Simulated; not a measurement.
# The stack of 2H-TaSeTe under 1T-ZrS2, shifted by two thirds of the diagonal under a gate

How does the stack of 2H-TaSeTe under 1T-ZrS2, shifted by two thirds of the diagonal take up charge from its gate?

Main program and level: unnamed code; plane-wave DFT, PBE-D3(BJ), built-in PAW.

## 1. The starting structure

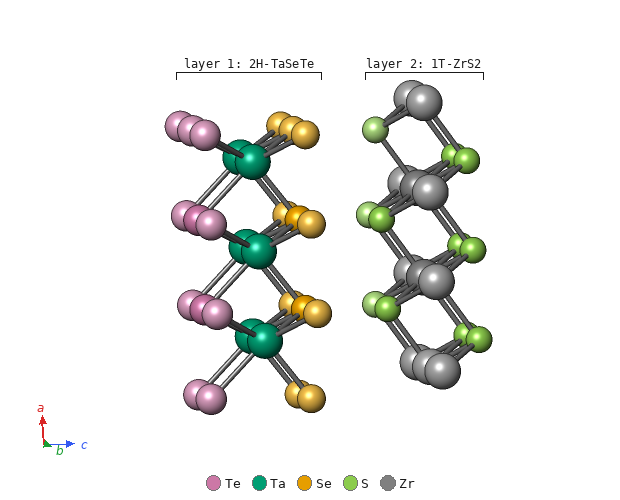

Start, viewed from the side, with the c axis across the page; tellurium pink, tantalum teal, selenium orange, sulfur green, zirconium grey. 2×1×1 cells are drawn. Some periodic images of atoms are drawn too.

The cell holds 6 atoms: 1 Te, 1 Ta, 1 Se, 2 S and 1 Zr. Its edges and angles: a = 3.701 Å, b = 3.701 Å, c = 50.808 Å, α = 90.0°, β = 90.0°, γ = 120.0°. Regions: layer 1: 2H-TaSeTe, 3 atoms (1 Te, 1 Ta and 1 Se); layer 2: 1T-ZrS2, 3 atoms (2 S and 1 Zr). Vacuum lies along c.

## 2. Relaxing the slab

The starting cell is a guess, so the in-plane lattice and the atoms are relaxed first, with the slab cut off from its images along the normal.

input.yaml

```yaml
crystal:
  lattice:
    - [3.70113, 0.0, 0.0]
    - [-1.850565, 3.2052726027, 0.0]
    - [0.0, 0.0, 50.8082459839]
  atoms:
    - { symbol: Te, position: [0.3333333333, 0.6666666667, 0.4024937213] }
    - { symbol: Ta, position: [0.0, 0.0, 0.4416921963], spin: 1.0 }
    - { symbol: Se, position: [0.3333333333, 0.6666666667, 0.4754630156] }
    - { symbol: S, position: [0.3333333333, 0.6666666667, 0.5354926415] }
    - { symbol: Zr, position: [0.6666666667, 0.3333333333, 0.5664994601] }
    - { symbol: S, position: [0.0, 0.0, 0.5975062787] }
  periodic: [true, true, false]
magnetization:
  spin_polarized: true
kpoints:
  mp_grid: { grid: [12, 12, 1] }
hamiltonian:
  xc: pbe
  dispersion: d3bj
scf:
  occupations: { method: fermi_dirac, width: 0.05 }
  convergence: { dr2_threshold: 1.0e-09 }
relax:
  f_tol: 0.004
  max_steps: 90
  cell: {}
output:
  write_potential: true
  write_density: true
  volumetric_format: npy
```

On the command line:

```console
dft run input.yaml --threads 4 --pin off --max-ram 12288MiB --backend cpu --events-out ev --progress --plain --runs-dir out
```

Numbers of over 12 decimals in the logs are rounded to 6 here.

What it wrote:

```text
Warning: relax.cell: scf.convergence.dr2_threshold = 1e-9 eV is looser than the 1.51385839623e-10 eV advised for a relaxation that steers and ends on the stress (1e-10 eV for each atom of the cell: 6, times the square of relax.cell.stress_2d_tol = 0.05 N/m over 19.9 Å (the atoms' height at the walk's start and 5 Å past either face), 2.512e-2 GPa, over a crystal's default 0.05). What an SCF threshold leaves in a stress goes as its square root, and in the free energy as the threshold itself, and one threshold admits the most on a small cell: [figures from the program's tests cut] Set scf.convergence.dr2_threshold to 1.51385839623e-10 eV or tighter. [rest of the remark cut]
Engine: dft, aarch64-unknown-linux-gnu
Pseudopotentials: kind: paw
Pseudopotential: Te, paw, valence charge 16, recommended cutoff 420 eV (normal), Te.paw
Pseudopotential: Ta, paw, valence charge 13, recommended cutoff 420 eV (normal), Ta.paw
Pseudopotential: Se, paw, valence charge 16, recommended cutoff 420 eV (normal), Se.paw
Pseudopotential: S, paw, valence charge 6, recommended cutoff 420 eV (normal), S.paw
Pseudopotential: Zr, paw, valence charge 12, recommended cutoff 420 eV (normal), Zr.paw
Functional definition: PBE
  parameter kappa = 0.804
  parameter beta = 0.066725
  exchange = pbe_x(kappa = kappa, mu = beta*pi^2/3)
  correlation = pbe_c(beta = beta)
Crystal: 6 atoms, lattice volume = 602.745 Å³
Basis set: ecut = 420 eV, 11809 PW (Γ), exchange–correlation on 50×50×720 points (8 copies of the dense FFT grid, shifted against one another)
Bands: 42, of which v1, the nominal top of the filled ones, is band 35 counted from 1 (34 counted from 0)
Symmetry: 6 space group operations
Space group: P3m1 (ITA 156), of the structure as read, at distance tolerance 8.4e-5 Å
Magnetic group: BNS 156.49 (UNI 1279), of the structure as read, at distance tolerance 8.4e-5 Å
k-points: 19 of 144 (time reversal used)
Non-local potential: Te, projectors of the file, l = 0: 2, l = 1: 2, l = 2: 2, l = 3: 2
Non-local potential: Ta, projectors of the file, l = 0: 3, l = 1: 2, l = 2: 2, l = 3: 1
Non-local potential: Se, projectors of the file, l = 0: 2, l = 1: 2, l = 2: 3, l = 3: 1
Non-local potential: S, projectors of the file, l = 0: 2, l = 1: 2, l = 2: 2
Non-local potential: Zr, projectors of the file, l = 0: 3, l = 1: 2, l = 2: 2, l = 3: 2
PAW form: soft (Blöchl's): semilocal exchange-correlation on the pseudo side does not see the compensation charge
PAW one-centre angular grid: Te, 590 points (default); XC on 64 Gauss nodes
PAW one-centre angular grid: Ta, 590 points (default); XC on 64 Gauss nodes
PAW one-centre angular grid: Se, 590 points (default); XC on 64 Gauss nodes
PAW one-centre angular grid: S, 110 points (default); XC on 64 Gauss nodes
PAW one-centre angular grid: Zr, 590 points (default); XC on 64 Gauss nodes
Initial density: superposition of atomic densities (neutral atoms: chi_scale 0, normalization atom)
Starting moments: Σ|m| = 1 μB on 1 of 6 sites
Initial wavefunctions: pseudopotential atomic-orbital guess
Functional: x = pbe(κ = 0.804, μ = 0.219515), c = pbe(β = 0.066725)
SCF iter   1: F=—  HF=-28378.033793 eV  |F-HF|=—  |Δ(HF+E_count)|=         —  Δρ=1.08e-2 (↑1.08e-2 ↓1.01e-2)  dr2=5.60e0  dr2_m=2.30e-2  M=0.706 μB ∫|m|=0.833 μB  β_m=0.30  ethr=3.10e-3  ⟨swp⟩=13.1  Hψ=9507  notcnv=0  defer=3
Mixer restart at iter 1: flushing history
preconditioner: auto → LDOS  [metal: Δε(μ)=0.036 eV  Ē_g=7.592 eV  σ=0.050 eV  W_gap=0.18  n_scr=30 (ndim 8)  ℏωp=8.7 eV  f_vac=0.725  D(μ)=2.47/eV (n_scr^D=12)]
spin=Collinear: LDOS preconditioning applied to the charge; magnetization (m = ρ↑ − ρ↓) channel mixes plain (no charge-response kernel on spin).
SCF iter   2: F=—  HF=-28377.155156 eV  |F-HF|=—  |Δ(HF+E_count)|=   8.79e-1  Δρ=6.71e-3 (↑6.71e-3 ↓6.21e-3)  dr2=1.74e0  dr2_m=1.17e-2  M=0.705 μB ∫|m|=0.824 μB  β_m=0.46  ethr=3.10e-3  ⟨swp⟩=3.0  Hψ=2736  notcnv=0  defer=47
SCF iter   3: F=—  HF=-28376.874157 eV  |F-HF|=—  |Δ(HF+E_count)|=   2.81e-1  Δρ=2.38e-3 (↑2.38e-3 ↓2.33e-3)  dr2=9.19e-2  dr2_m=2.14e-3  M=0.673 μB ∫|m|=0.767 μB  β_m=0.60  ethr=2.53e-3  ⟨swp⟩=3.2  Hψ=3165  notcnv=0  defer=47
SCF iter   4: F=—  HF=-28376.902286 eV  |F-HF|=—  |Δ(HF+E_count)|=         —  Δρ=1.11e-3 (↑1.11e-3 ↓9.55e-4)  dr2=4.35e-2  dr2_m=2.13e-3  M=0.587 μB ∫|m|=0.647 μB  β_m=0.60  ethr=1.33e-4  ⟨swp⟩=3.1  Hψ=3422  notcnv=0  defer=46
SCF iter   5: F=—  HF=-28376.900305 eV  |F-HF|=—  |Δ(HF+E_count)|=   1.98e-3  Δρ=5.16e-4 (↑4.55e-4 ↓5.16e-4)  dr2=1.46e-2  dr2_m=5.83e-4  M=0.567 μB ∫|m|=0.614 μB  β_m=0.52  ethr=6.30e-5  ⟨swp⟩=2.6  Hψ=2604  notcnv=0  defer=46
SCF iter   6: F=—  HF=-28376.898943 eV  |F-HF|=—  |Δ(HF+E_count)|=   1.36e-3  Δρ=3.20e-4 (↑2.86e-4 ↓3.20e-4)  dr2=7.64e-4  dr2_m=4.33e-4  M=0.554 μB ∫|m|=0.598 μB  β_m=0.60  ethr=2.11e-5  ⟨swp⟩=2.7  Hψ=2264  notcnv=0  defer=46
SCF iter   7: F=—  HF=-28376.899350 eV  |F-HF|=—  |Δ(HF+E_count)|=   4.07e-4  Δρ=2.32e-4 (↑2.19e-4 ↓2.32e-4)  dr2=1.37e-3  dr2_m=2.42e-4  M=0.536 μB ∫|m|=0.573 μB  β_m=0.60  ethr=1.11e-6  ⟨swp⟩=3.2  Hψ=3211  notcnv=0  defer=46
SCF iter   8: F=—  HF=-28376.899566 eV  |F-HF|=—  |Δ(HF+E_count)|=   2.16e-4  Δρ=1.42e-4 (↑1.35e-4 ↓1.42e-4)  dr2=1.56e-4  dr2_m=1.03e-4  M=0.514 μB ∫|m|=0.545 μB  β_m=0.72  ethr=1.11e-6  ⟨swp⟩=2.6  Hψ=2400  notcnv=0  defer=46
SCF iter   9: F=—  HF=-28376.899794 eV  |F-HF|=—  |Δ(HF+E_count)|=   2.29e-4  Δρ=8.13e-5 (↑7.10e-5 ↓8.13e-5)  dr2=6.14e-5  dr2_m=2.88e-5  M=0.483 μB ∫|m|=0.509 μB  β_m=0.72  ethr=2.26e-7  ⟨swp⟩=3.1  Hψ=3540  notcnv=0  defer=46
SCF iter  10: F=—  HF=-28376.899913 eV  |F-HF|=—  |Δ(HF+E_count)|=   1.19e-4  Δρ=3.95e-5 (↑3.95e-5 ↓3.86e-5)  dr2=7.08e-6  dr2_m=7.73e-6  M=0.453 μB ∫|m|=0.476 μB  β_m=0.84  ethr=8.90e-8  ⟨swp⟩=3.6  Hψ=3579  notcnv=0  defer=46
SCF iter  11: F=—  HF=-28376.899963 eV  |F-HF|=—  |Δ(HF+E_count)|=   5.02e-5  Δρ=1.80e-5 (↑1.76e-5 ↓1.80e-5)  dr2=4.40e-6  dr2_m=1.54e-6  M=0.429 μB ∫|m|=0.451 μB  β_m=0.87  ethr=1.03e-8  ⟨swp⟩=4.5  Hψ=4130  notcnv=0  defer=46
SCF iter  12: F=—  HF=-28376.899975 eV  |F-HF|=—  |Δ(HF+E_count)|=   1.19e-5  Δρ=6.99e-6 (↑6.87e-6 ↓6.99e-6)  dr2=8.70e-7  dr2_m=1.96e-7  M=0.415 μB ∫|m|=0.435 μB  β_m=0.79  ethr=6.37e-9  ⟨swp⟩=3.9  Hψ=3743  notcnv=0  defer=46
SCF iter  13: F=—  HF=-28376.899976 eV  |F-HF|=—  |Δ(HF+E_count)|=   1.22e-6  Δρ=2.42e-6 (↑2.37e-6 ↓2.42e-6)  dr2=4.74e-8  dr2_m=2.56e-8  M=0.409 μB ∫|m|=0.429 μB  β_m=0.80  ethr=1.26e-9  ⟨swp⟩=3.9  Hψ=3769  notcnv=0  defer=46
[...]
relax step   5: F+E_penalty+E_count = -28377.56477859 eV  Δ(F+E_penalty+E_count) = -1.708e-3 eV  max|allowed force component| = 1.030e-2 eV/Å  Δτ_max = 0.0420 Å  P = +0.019 N/m  Ω = 566.123 Å³  energy of the carried Pulay correction = +1.141e-3 eV  fix = [c, alpha, beta]  reactions: c +0.000 N/m  (14 SCF iters, accepted)
[...]
relax step   6: F+E_penalty+E_count = -28377.56479556 eV  Δ(F+E_penalty+E_count) = -1.697e-5 eV  max|allowed force component| = 2.204e-3 eV/Å  Δτ_max = 0.0046 Å  P = -0.009 N/m  Ω = 566.340 Å³  energy of the carried Pulay correction = +1.134e-3 eV  fix = [c, alpha, beta]  reactions: c -0.000 N/m  (9 SCF iters, accepted)
Basis set: ecut = 420 eV, 10903 PW (Γ), exchange–correlation on 48×48×720 points (8 copies of the dense FFT grid, shifted against one another)
Initial wavefunctions: pseudopotential atomic-orbital guess (no wavefunctions were taken with the density)
iter 1 solved again at ethr=7.09e-8 eV; its pass at ethr=3.10e-3 eV (dr2=4.89e-5 eV) is discarded
SCF iter   1: F=—  HF=-28377.563667 eV  |F-HF|=—  |Δ(HF+E_count)|=         —  Δρ=1.46e-5 (↑1.46e-5 ↓1.46e-5)  dr2=5.80e-7  dr2_m=9.43e-11  M=-0.000 μB ∫|m|=0.000 μB  β_m=0.65  ethr=7.09e-8  ⟨swp⟩=6.7  Hψ=17260  notcnv=0
preconditioner: auto → LDOS  [metal: Δε(μ)=0.045 eV  Ē_g=7.571 eV  σ=0.050 eV  W_gap=0.21  n_scr=26 (ndim 8)  ℏωp=9.0 eV  f_vac=0.731  D(μ)=3.15/eV (n_scr^D=16)]
spin=Collinear: LDOS preconditioning applied to the charge; magnetization (m = ρ↑ − ρ↓) channel mixes plain (no charge-response kernel on spin).
SCF iter   2: F=—  HF=-28377.563721 eV  |F-HF|=—  |Δ(HF+E_count)|=   5.44e-5  Δρ=5.08e-6 (↑5.08e-6 ↓5.08e-6)  dr2=8.88e-8  dr2_m=6.64e-11  M=-0.000 μB ∫|m|=0.000 μB  β_m=0.54  ethr=8.40e-10  ⟨swp⟩=3.2  Hψ=3556  notcnv=0
SCF iter   3: F=—  HF=-28377.563721 eV  |F-HF|=—  |Δ(HF+E_count)|=   1.63e-7  Δρ=1.65e-6 (↑1.65e-6 ↓1.65e-6)  dr2=1.29e-8  dr2_m=5.34e-11  M=-0.000 μB ∫|m|=0.000 μB  β_m=0.60  ethr=1.29e-10  ⟨swp⟩=3.1  Hψ=3491  notcnv=0
SCF iter   4: F=—  HF=-28377.563721 eV  |F-HF|=—  |Δ(HF+E_count)|=   2.85e-8  Δρ=4.60e-7 (↑4.60e-7 ↓4.59e-7)  dr2=1.97e-8  dr2_m=4.42e-11  M=-0.000 μB ∫|m|=0.000 μB  β_m=0.47  ethr=1.87e-11  ⟨swp⟩=3.0  Hψ=3357  notcnv=0
SCF iter   5: F=—  HF=-28377.563721 eV  |F-HF|=—  |Δ(HF+E_count)|=  9.97e-10  Δρ=2.26e-7 (↑2.26e-7 ↓2.24e-7)  dr2=5.76e-10  dr2_m=4.13e-11  M=-0.000 μB ∫|m|=0.000 μB  β_m=0.61  ethr=1.87e-11  ⟨swp⟩=3.0  Hψ=2439  notcnv=0
SCF iter   6: F=-28377.563721 eV  HF=-28377.563721 eV  |F-HF|=8.44e-10  |Δ(HF+E_count)|=   1.95e-9  Δρ=7.80e-8 (↑7.80e-8 ↓7.00e-8)  dr2=1.54e-10  dr2_m=1.45e-11  M=-0.000 μB ∫|m|=0.000 μB  ethr=1.00e-12  ⟨swp⟩=11.9  Hψ=12819  notcnv=0
the starting moments were not kept: the SCF closed with an absolute magnetisation of 1.0e-4 μB, where they sum to 1 μB in size (1 site). That is at most 0.1 of that sum.
SCF 7 converged in 6 iterations: F = -28377.563721 eV  dr2 = 1.54e-10
relax step   7: F+E_penalty+E_count = -28377.56372109 eV  Δ(F+E_penalty+E_count) = +1.074e-3 eV  max|allowed force component| = 2.144e-3 eV/Å  Δτ_max = 0.0000 Å  P = -0.014 N/m  Ω = 566.340 Å³  fix = [c, alpha, beta]  reactions: c -0.000 N/m  stress off target by 1.39e-2 N/m on what of the cell is left free  SCF on the basis re-selected at this cell (its energy is not comparable with the rows above)  (6 SCF iters)
basis re-selected at this cell: Δ(F+E_penalty+E_count) = +1.074e-3 eV, ΔP = -0.005 N/m vs the last step (what re-selecting the basis moved, of the pressure what is left beyond the Pulay correction that the steps carried, after the strain that the cell walked since its last selection, with what the two solves' SCF thresholds leave and, on support functions, any second-order correction that the steps lacked; it is no measure of the basis error at this ecutwfc). The dense FFT grid was sized anew with the basis: this SCF ran on 24×24×360 points, the steps before it on 25×25×360, so part of this shift can come from that change (see relax.cell in the input reference). [rest of the remark cut]
WARN: The output density's exchange-correlation potential varies sharply where the density is thin. Do not read a vacuum level from v_tot or v_xc, or from such a field of the output density. On a cell that repeats whose density bears no net charge and no dipole along the vacuum's axis use v_es (v_loc + v_h of the components); under efield.dipole_correction with no amplitude use v_es + v_field, which holds any externa [...]
SCF converged after 6 iterations
Magnetization: -0.0001 μB (34.5000 up, 34.5000 down)
Absolute magnetization: 0.0001 μB (∫|ρ↑−ρ↓|, with the PAW one-centre terms)
Spin contamination: 0.0000 ħ² per cell (⟨S²⟩ above its minimum at these occupations)
Per-site moments (μB) at R_I (Å): [(-2.2819432972184485e-6, 1.160376), (-4.642969447793343e-5, 1.072384), (-4.09607079423921e-6, 1.072384), (-1.1526629743464159e-7, 1.051713), (1.0253784095179567e-7, 1.051115), (4.167899738606946e-8, 1.051115)]
Free energy (F): -28377.563721 eV
Harris-Foulkes:  -28377.563721 eV  (|F-HF|=8.44e-10)
Internal energy: -28377.537758 eV  (E = F + TS)
E sigma→0 (E₀):  -28377.550740 eV
Entropy (-TS):   -0.025963 eV (-4.327 meV/atom)
Fermi energy:    -5.206070 eV
--- Per-component energies (eV) ---
  E_band       = -1976.143904
  E_kinetic    = 1213.541807
  E_local      = -346148.621109  (includes V_loc(G=0)·N_el)
  E_nonlocal   = -756.896546
  E_hartree    = 172426.895821
  E_xc         = -804.528285
  E_vxc        = -774.256915  (∫ρ·V_xc dr)
  E_paw        = -19124.374811  (= ΣΔE_a)
  E_vpaw       = -363.700639  (= ΣTr[D̂ρ^β])
  E_aug_tail   = -0.000597  (compensation charges beyond the density's cutoff)
  E_ewald      = 164818.474104
  E_disp       = -2.028141  (pairwise vdW)
  E_smearing   = -0.025963  (= −TS)
  E_closure    = -0.000000  (closes the sum)
  Σ components = -28377.563721   (vs F -28377.563721, Δ=0.00e0)
--- Forces (eV/Å), atoms counted from 1 ---
  atom   1  Te     0.00000000    -0.00000000     0.00121491
  atom   2  Ta     0.00000000    -0.00000000    -0.00214469
  atom   3  Se     0.00000000    -0.00000000     0.00124704
  atom   4  S      0.00000000     0.00000000     0.00106128
  atom   5  Zr     0.00000000     0.00000000    -0.00209440
  atom   6  S      0.00000000    -0.00000000     0.00071323
  max |Σ_I F_I| component: 2.63e-6 eV/Å
--- 2D stress c σ (N/m, compression-positive) ---
       -0.013917       0.000000      -0.000000
        0.000000      -0.013917      -0.000000
       -0.000000      -0.000000      -0.000000
  P = ½ c Tr σ = -0.0139 N/m
--- Band table (eV; the first three rows and the last of 38) ---
  k-point 0 ↑: bands = [... 31 lower, -6.0421, -5.7046, -5.7046, -4.4941, -4.3490, -4.3490, -3.4627, -2.2244, ... 3 higher]
  k-point 1 ↑: bands = [... 31 lower, -6.2560, -5.8830, -5.8133, -4.5665, -4.2816, -4.0893, -3.3968, -2.3608, ... 3 higher]
  k-point 2 ↑: bands = [... 31 lower, -6.6332, -6.1727, -6.0086, -4.8484, -4.3954, -3.5893, -3.1998, -2.7578, ... 3 higher]
  k-point 18 ↓: bands = [... 31 lower, -7.9118, -7.7756, -6.6798, -4.7281, -3.4824, -3.4657, -2.9030, -2.8987, ... 3 higher]
  the weakly bound empty levels are not read free of the cell's end (no_gap_told)
--- Relaxed structure (6 steps of the walk, 6 accepted, 1 SCFs on fresh bases) ---
  F+E_penalty+E_count = -28377.56372109 eV   max|allowed force component| = 2.144e-3 eV/Å   (the final SCF, on the basis selected at the relaxed cell)
  cell:  # Å, volume = 566.3398 Å³
    - [3.587618, 0.0, 0]
    - [-1.793809, 3.106968, 0]
    - [0, 0, 50.8082459839]
  atoms:
    - { symbol: Te, position: [0.333333, 0.666667, 0.403858] }
    - { symbol: Ta, position: [-1.2335811382928863e-17, -3.0839528462168923e-17, 0.441320] }
    - { symbol: Se, position: [0.333333, 0.666667, 0.472241] }
    - { symbol: S, position: [0.333333, 0.666667, 0.537999] }
    - { symbol: Zr, position: [0.666667, 0.333333, 0.567259] }
    - { symbol: S, position: [-1.2335811382928866e-17, -3.083952846216893e-17, 0.596470] }
```

Run time: 5.2 min. Hardware: 4 threads of Arm Neoverse V1, shared host; peak memory 1.5 GiB.

Step by step:

| step | energy less that of the first step (eV) | largest force component (eV/Å) | volume (Å³) |
| --- | --- | --- | --- |
| 1 | 0.0000 | 2.1258 | 602.74 |
| 2 | -0.5849 | 0.6059 | 588.59 |
| 3 | -0.6608 | 0.1130 | 571.56 |
| 4 | -0.6631 | 0.0302 | 564.82 |
| 5 | -0.6648 | 0.0103 | 566.12 |
| 6 | -0.6648 | 0.0022 | 566.34 |
| 7* | -0.6637 | 0.0021 | 566.34 |

Relaxation steps marked * repeat the geometry before them on a plane-wave basis chosen anew for their cell, so energy and pressure can jump there.

Forces are held to the 6 operations that the run works with; a distortion that breaks them can't arise in this run.

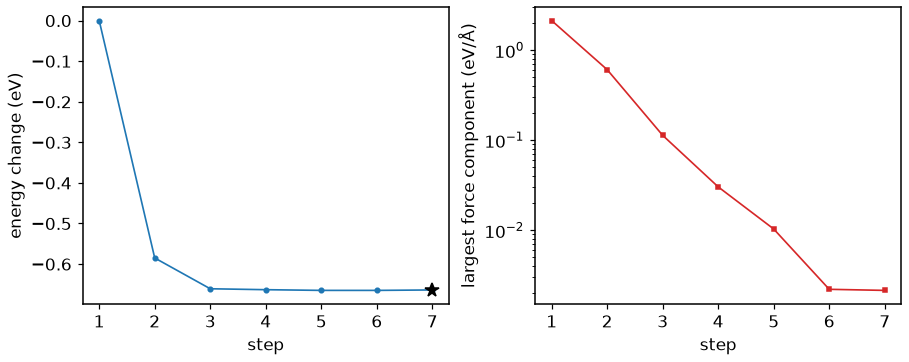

Energy and largest force along the relaxation. Stars mark steps on a basis chosen anew.

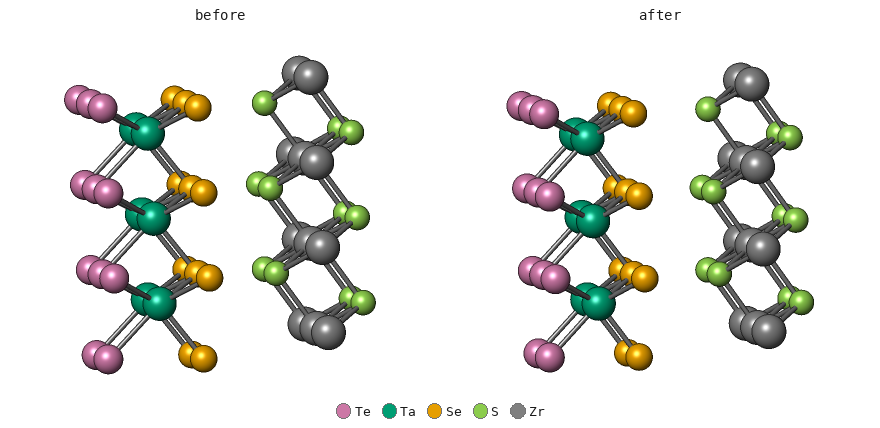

Before and after, at one scale.

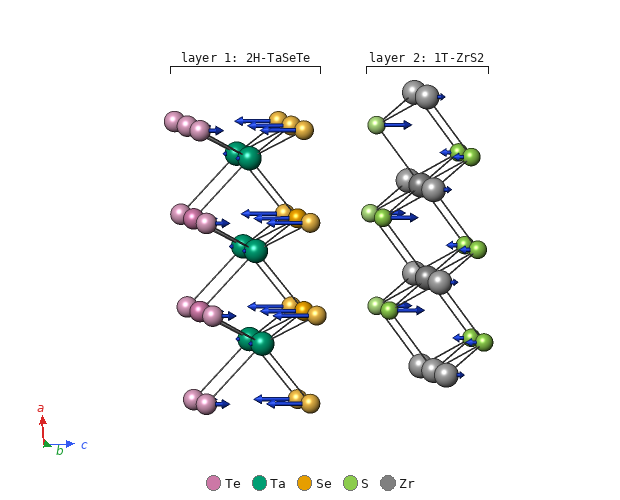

Displacements in the relaxation, exaggerated, measured against the changing cell; the longest in the cell stands for 0.16 Å. 2×1×1 cells are drawn. Some periodic images of atoms are drawn too.

```csv
cell as run,before,after,change
a (Å),3.701,3.588,-3.1 %
b (Å),3.701,3.588,-3.1 %
```

The atoms that moved most (Å, along periodic axes as changes of fractional coordinates times the final cell, across vacuum about the mean position):

```
atom     dx     dy      dz  length
 Se3  0.000  0.000  -0.164   0.164
  S4  0.000  0.000   0.127   0.127
 Te1  0.000  0.000   0.069   0.069
  S6  0.000  0.000  -0.053   0.053
 Zr5  0.000  0.000   0.039   0.039
 Ta2  0.000  0.000  -0.019   0.019
```

Final coordinates:

```xyz
6
Lattice="3.5876 0.0000 0.0000 -1.7938 3.1070 0.0000 0.0000 0.0000 50.8082" Properties=species:S:1:pos:R:3
Te    0.0000    2.0713   20.5193
Ta    0.0000    0.0000   22.4227
Se    0.0000    2.0713   23.9937
S     0.0000    2.0713   27.3348
Zr    1.7938    1.0357   28.8214
S     0.0000    0.0000   30.3056
```

This step gave:

* energy at zero smearing: -28377.5507 eV

The lattice constant a goes from 3.701 to 3.588 Å.

(Continued in part 2 of 3.)

[Logs are printed without paths, hosts, clocks, repeated set-up lines and the standing remarks that a program may print on its own settings, such as how far it seeks lower states.]

[Hosts, paths, dates, database ids (printed as entryN), source tags and the programs' standing remarks are cut or masked in the printed files.]

[Maps of the electrostatic potential energy from the program leave out the sawtooth potential of an applied field or a dipole correction, so their vacuum need not be flat; planar profiles and work functions include it.]
